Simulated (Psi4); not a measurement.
# HF/3-21G run of C3H5NO (methoxyacetonitrile)

Aim: the vertical ionisation energy of C3H5NO (methoxyacetonitrile) at HF/3-21G, from 2 runs. 

Program for the calculation: Psi4 1.11.

1 further run of the same task is left out (set aside as unsound or not needed).

## 1. Starting point

C3H5NO has 10 atoms, charge 0, and is taken as a singlet. SMILES: `COCC#N`. The coordinates come from a PBE0-D4/def2-TZVP relaxation. This is one conformer, not always the lowest.

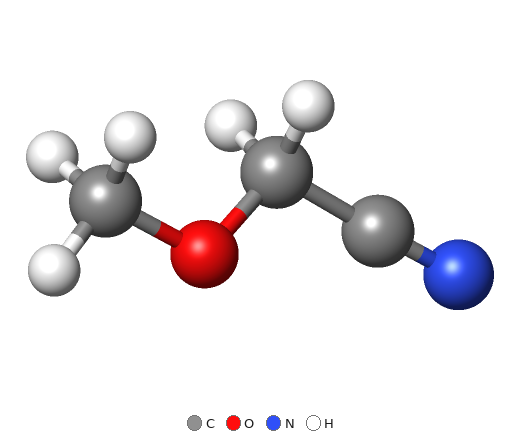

Viewed from a chosen angle; carbon grey, oxygen red, nitrogen blue, hydrogen white.

## 2. A single-point energy at HF/3-21G

File calc.py:

```python
import psi4

psi4.set_memory(1600000000)
psi4.set_num_threads(1)
psi4.set_output_file('c3h5no.out', False)

molecule = psi4.geometry("""
0 1
C      0.002500    -0.162100    -1.509400
O      0.669600    -0.111300    -0.272700
C     -0.217300     0.116000     0.780100
C      0.518300     0.160200     2.039200
N      1.066300     0.200800     3.047400
H     -0.510800     0.783800    -1.727000
H      0.758500    -0.341100    -2.272200
H     -0.733400    -0.976600    -1.534700
H     -0.975100    -0.679200     0.851800
H     -0.753400     1.070000     0.660800
symmetry c1
""")

options = {'basis': '3-21G', 'puream': True, 'e_convergence': 1e-09, 'd_convergence': 1e-08, 'scf_type': 'pk'}
psi4.set_options(options)

e, wfn = psi4.energy("hf", molecule=molecule, return_wfn=True)
psi4.oeprop(wfn, "MULLIKEN_CHARGES", "LOWDIN_CHARGES", "QUADRUPOLE", title="HF")
print('E =', round(e, 9))
for k, v in sorted(psi4.core.scalar_variables().items()):
    print(f'{k:45s} {v:18.10f}')
```

Command:

```
$ python calc.py
```

c3h5no.out:

```text
[...]
  Running in c1 symmetry.
[...]
  Nuclear repulsion =  157.940046966713766
[...]
  Multiplicity = 1
[...]
  Nalpha       = 19
  Nbeta        = 19
[...]
    Number of basis functions: 55
[...]
   @RHF iter   1:  -244.32012257123998   -1.05907e+00   7.68970e-03 ADIIS/DIIS
[...]
   @RHF iter  13:  -244.42127863803111   -7.67386e-13   3.12480e-09 DIIS
[...]
    Orbital Energies [Eh]
    ---------------------
    Doubly Occupied:
       1A    -20.486828     2A    -15.511045     3A    -11.285002
       4A    -11.239925     5A    -11.224517     6A     -1.420226
       7A     -1.249499     8A     -1.037428     9A     -0.924655
      10A     -0.737043    11A     -0.708643    12A     -0.683578
      13A     -0.600783    14A     -0.598044    15A     -0.547446
      16A     -0.505996    17A     -0.477142    18A     -0.474312
      19A     -0.439417
[...]
  @RHF Final Energy:  -244.42127863803111
   => Energetics <=
    Nuclear Repulsion Energy =            157.9400469667137656
    One-Electron Energy =                -644.4195929099937530
    Two-Electron Energy =                 242.0582673052488474
    Total Energy =                       -244.4212786380311115
[...]
 Multipole Moments:
 ------------------------------------------------------------------------------------
     Multipole            Electronic (a.u.)      Nuclear  (a.u.)        Total (a.u.)
 ------------------------------------------------------------------------------------
 L = 1.  Multiply by 2.5417464519 to convert [e a0] to [Debye]
 Dipole X            :          2.4742750           -3.8613703           -1.3870953
 Dipole Y            :          0.3019876           -0.2842285            0.0177591
 Dipole Z            :          5.6331210           -7.0790636           -1.4459426
 Magnitude           :                                                    2.0037711
 L = 2.  Multiply by 1.3450342976 to convert [e a0^2] to [Debye ang]
 Quadrupole XX       :        -66.7343524           44.2064026          -22.5279498
 Quadrupole XY       :         -3.0170178            2.9386137           -0.0784041
[...]
  Mulliken Charges: (a.u.)
   Center  Symbol    Alpha    Beta     Spin     Total
       1     C     3.12814  3.12814  0.00000 -0.25628
       2     O     4.31985  4.31985  0.00000 -0.63970
       3     C     3.00926  3.00926  0.00000 -0.01852
       4     C     2.83862  2.83862  0.00000  0.32275
       5     N     3.75023  3.75023  0.00000 -0.50045
       6     H     0.40653  0.40653  0.00000  0.18694
       7     H     0.38260  0.38260  0.00000  0.23480
       8     H     0.40653  0.40653  0.00000  0.18693
       9     H     0.37912  0.37912  0.00000  0.24176
      10     H     0.37912  0.37912  0.00000  0.24177
[...]
```

On the terminal:

```text
E = -244.421278638
CURRENT ENERGY                                   -244.4212786380
CURRENT REFERENCE ENERGY                         -244.4212786380
DD SOLVATION ENERGY                                 0.0000000000
HF KINETIC ENERGY                                 243.8156403858
HF POTENTIAL ENERGY                              -488.2369190238
HF TOTAL ENERGY                                  -244.4212786380
HF VIRIAL RATIO                                     2.0024840008
NUCLEAR REPULSION ENERGY                          157.9400469667
ONE-ELECTRON ENERGY                              -644.4195929100
PCM POLARIZATION ENERGY                             0.0000000000
PE ENERGY                                           0.0000000000
SCF ITERATION ENERGY                             -244.4212786380
SCF ITERATIONS                                     13.0000000000
SCF TOTAL ENERGY                                 -244.4212786380
TWO-ELECTRON ENERGY                               242.0582673052
```

Run time: 2.3 s. Hardware: 1 thread of Intel Xeon Platinum 8259CL at 2.50GHz (Skylake/Cascade Lake), shared host; peak memory 0.2 GiB.

## 3. The doublet cation: energy and forces at UHF/3-21G

File input.json:

```json
{
 "schema_name": "qcschema_input",
 "schema_version": 1,
 "molecule": {
  "schema_name": "qcschema_molecule",
  "schema_version": 2,
  "symbols": ["C", "O", "C", "C", "N", "H", "H", "H", "H", "H"],
  "geometry": [0.00472432, -0.3063246, -2.85235261, 1.26536061, -0.21032652, -0.51532831, -0.41063749, 0.21920823, 1.47417535, 0.97944505, 0.30273413, 3.85352951, 2.01501497, 0.37945701, 5.75875139, -0.9652721, 1.48116734, -3.26355702, 1.43335727, -0.64458558, -4.2938357, -1.38592514, -1.84550653, -2.90016268, -1.84267194, -1.28350198, 1.60966871, -1.42371966, 2.02200695, 1.24873102],
  "molecular_charge": 1,
  "molecular_multiplicity": 2,
  "fix_symmetry": "c1"
 },
 "driver": "gradient",
 "model": {
  "method": "hf",
  "basis": "3-21G"
 },
 "keywords": {
  "reference": "uhf",
  "puream": true,
  "e_convergence": 1e-09,
  "d_convergence": 1e-08,
  "scf_type": "pk",
  "maxiter": 200,
  "scf_properties": ["LOWDIN_CHARGES", "MAYER_INDICES", "DIPOLE"]
 }
}
```

Command:

```
$ psi4 --qcschema input.json -n 1 --memory 1600MB
```

stdout:

```text
[...]
  Running in c1 symmetry.
[...]
  Nuclear repulsion =  157.940047113627145
[...]
  Multiplicity = 2
[...]
  Nalpha       = 19
  Nbeta        = 18
[...]
    Number of basis functions: 55
[...]
   @UHF iter   1:  -243.88657294312867   -6.25523e-01   9.10673e-03 ADIIS/DIIS
[...]
   @UHF iter  23:  -244.07016627470529   -1.27898e-12   6.96351e-09 DIIS
[...]
   @S^2 Observed:                7.669072671E-01
[...]
    Orbital Energies [Eh]
    ---------------------
    Alpha Occupied:
       1A    -20.962566     2A    -15.712114     3A    -11.545932
       4A    -11.501498     5A    -11.417077     6A     -1.859962
       7A     -1.439414     8A     -1.324715     9A     -1.209010
      10A     -1.105412    11A     -1.047557    12A     -1.010155
      13A     -0.888001    14A     -0.871179    15A     -0.820488
      16A     -0.817939    17A     -0.730213    18A     -0.666633
      19A     -0.656387
    Alpha Virtual:
      20A     -0.046890    21A      0.011135    22A      0.030736
      23A      0.076369    24A      0.080347    25A      0.095583
[...]
  @UHF Final Energy:  -244.07016627470529
   => Energetics <=
    Nuclear Repulsion Energy =            157.9400471136271449
    One-Electron Energy =                -634.1536105541733832
    Two-Electron Energy =                 232.1433971658409519
    Total Energy =                       -244.0701662747052865
  UHF NO Occupations:
  HONO-2 :   17  A 1.9978525
  HONO-1 :   18  A 1.9976821
[...]
 Multipole Moments:
 ------------------------------------------------------------------------------------
     Multipole            Electronic (a.u.)      Nuclear  (a.u.)        Total (a.u.)
 ------------------------------------------------------------------------------------
 L = 1.  Multiply by 2.5417464519 to convert [e a0] to [Debye]
 Dipole X            :          2.1018964           -3.8613703           -1.7594739
 Dipole Y            :          0.1831206           -0.2842285           -0.1011079
 Dipole Z            :          4.1124480           -7.0790636           -2.9666157
 Magnitude           :                                                    3.4506202
[...]
  -Total Gradient:
     Atom            X                  Y                   Z
    ------   -----------------  -----------------  -----------------
       1        0.010630641499     0.008911669689     0.093736572331
       2       -0.020664940536     0.002669291925     0.000433653501
       3        0.032539277253    -0.014536159868    -0.095393450724
       4       -0.013094847873    -0.000841617006    -0.022837550616
       5        0.014744896917     0.001302898301     0.029041598109
       6       -0.005839318432     0.005354790880    -0.010133104343
       7        0.005597908761    -0.001446101081    -0.006679280811
       8       -0.007252589748    -0.005791250790    -0.008930850446
       9       -0.008995080742    -0.003059605039     0.010958769527
      10       -0.007665947098     0.007436082988     0.009803643472
[...]
```

Wall time 3.3 s (1 thread of Intel Xeon Platinum 8259CL at 2.50GHz (Skylake/Cascade Lake), shared host); peak memory 0.2 GiB.

## 4. Results

Level: HF/3-21G.

```
                                          quantity          value
                      singlet C3H5NO: total energy  -244.42128 Eh
                     singlet C3H5NO: dipole moment         5.09 D
                       singlet C3H5NO: HOMO energy      -11.96 eV
                       singlet C3H5NO: LUMO energy        5.06 eV
                     singlet C3H5NO: HOMO–LUMO gap       17.02 eV
                      doublet cation: total energy  -244.07017 Eh
doublet cation: HOMO energy (highest over α and β)      -17.86 eV
 doublet cation: LUMO energy (lowest over α and β)       -6.94 eV
                              doublet cation: ⟨S²⟩          0.767
          doublet cation: largest force on an atom     5.236 eV/Å
vertical ionisation energy (to the doublet cation)       9.554 eV
```

**Reading.** The vertical ionisation energy comes to 9.55 eV (220 kcal/mol). The negative HOMO energy of the first species, 11.96 eV, lies 2.40 eV above that difference. Mulliken charges (singlet C3H5NO) run from -0.64 on O2 to +0.32 on C4.
